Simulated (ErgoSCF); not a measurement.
**CH3Cl (chloromethane): levels of theory compared**

We compute a comparison of 6 runs (HF/STO-3G, HF/3-21G, HF/def2-SVP, B3LYP/6-31G*, BP86/6-31G*, PBE0/def2-SVP) of CH3Cl (chloromethane). 

The results are computed with ErgoSCF 3.8.

1 further run of the same task is left out (set aside as unsound or not needed).

## Step 1: Starting point

CH3Cl has 5 atoms, charge 0, and is taken as a singlet. As SMILES, `CCl`. Geometry: relaxed at PBE0-D4/def2-TZVP.

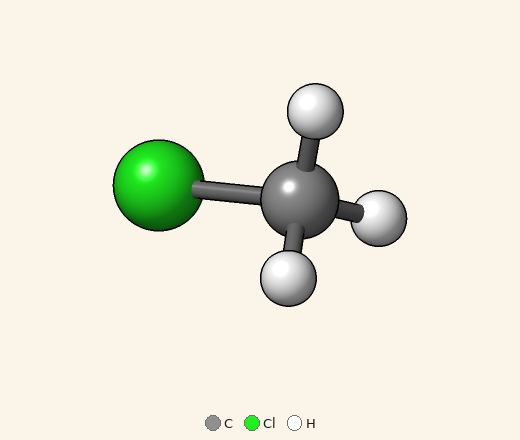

Viewed from a chosen angle; carbon grey, chlorine green, hydrogen white.

## Step 2: The energy at HF/STO-3G (run 1)

File mol.xyz:

```xyz
5

C     -0.120900     0.010000     0.051300
Cl     1.469400    -0.290800    -0.672500
H     -0.284800    -0.715400     0.844700
H     -0.880000    -0.097100    -0.720100
H     -0.133800     1.019700     0.455100
```

File run.inp:

```
set_nthreads(1)
tmpdir = "."
scf.use_diagonalization = 1
scf.output_mulliken_pop = 1
basis = "STO-3G"
scf.max_number_of_iterations = 120
molecule "mol.xyz"
run "HF"
```

The basis set STO-3G is read from a file made from the Basis Set Exchange's data (not shown).

Started as:

```
ergo run.inp
```

The program printed:

```text
[...]
INSC SCF_general constructor, number of basis functions: 17
[...]
INSC Energy   1 =       -439.86267540304
[...]
INDE E_LUMO =          0.38053772322
[...]
INSC Energy   9 =       -493.72243630109  ( diff     -0.000000000013074 )
[...]
RESC CONVERGED after   9 iterations.
RESC FINAL ENERGY:       -493.72243630109
[...]
INSC SCF: dipole_moment_x [atomic units] =      -0.79611540
INSC SCF: dipole_moment_y [atomic units] =       0.15059635
INSC SCF: dipole_moment_z [atomic units] =       0.36232398
[...]
```

Wall time 1 s (1 thread of Arm Neoverse N1, shared host); peak memory 0.26 GiB.

## Step 3: The energy at HF/3-21G (run 2)

File input.ego:

```
# single point, CH3Cl
set_nthreads(1)
molecule_inline
C   -0.22846789   0.01889726   0.09694295
Cl   2.77676357  -0.54953236  -1.27084082
H   -0.53819400  -1.35191007   1.59625166
H   -1.66295899  -0.18349241  -1.36079178
H   -0.25284536   1.92695373   0.86001436
EOF
scf.output_mulliken_pop = 1
scf.use_diagonalization = 1
tmpdir = "."
basis = "3-21G"
scf.max_number_of_iterations = 120
run "HF"
```

The basis set 3-21G is read from a file made from the Basis Set Exchange's data (not shown).

Started as:

```
ergo < input.ego
```

The program printed:

```text
[...]
INSC SCF_general constructor, number of basis functions: 28
[...]
INSC Energy   1 =       -319.95734949219
[...]
INDE E_LUMO =          0.20689603447
[...]
INSC Energy  15 =       -496.68449150910  ( diff     -0.000000000028308 )
[...]
RESC CONVERGED after  15 iterations.
RESC FINAL ENERGY:       -496.68449150910
[...]
INSC SCF: dipole_moment_x [atomic units] =      -0.86536446
INSC SCF: dipole_moment_y [atomic units] =       0.16370279
INSC SCF: dipole_moment_z [atomic units] =       0.39384536
[...]
```

Wall time 1.5 s (1 thread of Arm Neoverse N1, shared host); peak memory 0.26 GiB.

Run 3 isn't shown in full; the table further down has it.

## Step 4: A single-point energy at B3LYP/6-31G(d) (spherical functions) (run 4)

File geom.xyz:

```xyz
5

C     -0.120900     0.010000     0.051300
Cl     1.469400    -0.290800    -0.672500
H     -0.284800    -0.715400     0.844700
H     -0.880000    -0.097100    -0.720100
H     -0.133800     1.019700     0.455100
```

File job.ego:

```
set_nthreads(1)
molecule "geom.xyz"
basis = "6-31G*"
scf.use_diagonalization = 1
XC.radint = 1e-11
tmpdir = "."
scf.max_number_of_iterations = 120
scf.output_mulliken_pop = 1
XC.angint = 41
XC.sparse_mode = 0
run "B3LYP-G"
```

The basis set 6-31G* is read from a file made from the Basis Set Exchange's data (not shown).

Started as:

```
ergo job.ego
```

The program printed:

```text
[...]
INDF Weighted mixed functional:
[...]
INSC Energy   1 =       -260.35156998240
[...]
INDE E_LUMO =          0.03608913832
[...]
INSC Energy  17 =       -500.10405257199  ( diff      0.000000000000682 )
[...]
RESC CONVERGED after  17 iterations.
RESC FINAL ENERGY:       -500.10405257199
[...]
INSC SCF: dipole_moment_x [atomic units] =      -0.70945657
INSC SCF: dipole_moment_y [atomic units] =       0.13420902
INSC SCF: dipole_moment_z [atomic units] =       0.32289163
[...]
```

Wall time 9.9 s (1 thread of Arm Neoverse N1, shared host); peak memory 0.26 GiB.

Run 5 isn't shown in full; the table further down has it.

## Step 5: A single-point energy at PBE0/def2-SVP (run 6)

File job.ego:

```
# single point, CH3Cl
set_nthreads(1)
molecule_inline Angstrom
C     -0.120900     0.010000     0.051300
Cl     1.469400    -0.290800    -0.672500
H     -0.284800    -0.715400     0.844700
H     -0.880000    -0.097100    -0.720100
H     -0.133800     1.019700     0.455100
EOF
basis = "def2-SVP"
XC.angint = 41
tmpdir = "."
scf.output_mulliken_pop = 1
XC.sparse_mode = 0
XC.radint = 1e-11
scf.max_number_of_iterations = 120
scf.use_diagonalization = 1
run "PBE0"
```

The basis set def2-SVP is read from a file made from the Basis Set Exchange's data (not shown).

Started as:

```
ergo job.ego
```

The program printed:

```text
[...]
INDF Weighted mixed functional:
[...]
INSC Energy   1 =       -221.71875689132
[...]
INDE E_LUMO =          0.05319300647
[...]
INSC Energy  18 =       -499.72840324639  ( diff      0.000000000000455 )
[...]
RESC CONVERGED after  18 iterations.
RESC FINAL ENERGY:       -499.72840324639
[...]
INSC SCF: dipole_moment_x [atomic units] =      -0.66225323
INSC SCF: dipole_moment_y [atomic units] =       0.12528247
INSC SCF: dipole_moment_z [atomic units] =       0.30140279
[...]
```

Wall time 12 s (1 thread of Arm Neoverse N1, shared host); peak memory 0.26 GiB.

## Step 6: Overview of the runs

| run | level | integration grid | radint | energy (Eh) | dipole moment (D) | wall time |
| --- | --- | --- | --- | --- | --- | --- |
| 1 | HF/STO-3G | – | – | -493.722436 | 2.26 | 1 s |
| 2 | HF/3-21G | – | – | -496.684492 | 2.45 | 1.5 s |
| 3 | HF/def2-SVP | – | – | -498.934849 | 2.09 | 12 s |
| 4 | B3LYP/6-31G* (spherical functions) | Turbo | 1e-11 | -500.104053 | 2.01 | 9.9 s |
| 5 | BP86/6-31G* (spherical functions) | Turbo | 1e-11 | -500.128166 | 1.98 | 6.9 s |
| 6 | PBE0/def2-SVP | Turbo | 1e-11 | -499.728403 | 1.88 | 12 s |

## Step 7: What came out

```
            quantity          value
 run 6: total energy  -499.72840 Eh
run 6: dipole moment         1.88 D
```

What this shows: The dipole moment (its size) runs from 1.88 D (PBE0/def2-SVP) to 2.45 D (HF/3-21G). The two ends differ in method and basis. Totals of different functionals can't be ranked against each other. In run 1 the basis is minimal, so the values are rough. All runs together took 44 s, the longest 12 s.
